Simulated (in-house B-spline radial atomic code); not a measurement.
U⁸⁺ (Z = 92, 84 electrons); electrons: [Xe] 4f14 5d10 6s1 6p4 7g1 (open shells shared over both j by 2j + 1). The calculation used an in-house B-spline radial code at this level: Dirac-Hartree-Fock, average of configuration, Fermi nucleus, basis-set limit.

Wanted: the large and small radial components of the 7g7/2 spinor.

The spinor has κ = 4: the large component has l = 4 and 2 radial nodes (r = 2.51 and 4.98 bohr), the small one has l = 3. The small component carries 0.0035 % of the norm; ⟨r⟩ = 6.34 bohr and the eigenvalue is −24.2 eV.

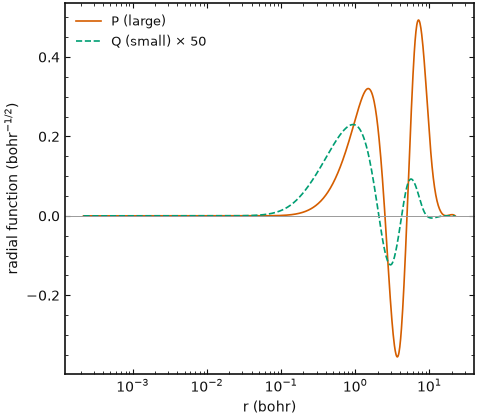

Run time: the run behind this needed 1.8 s (wall time) on one thread (processor not recorded).
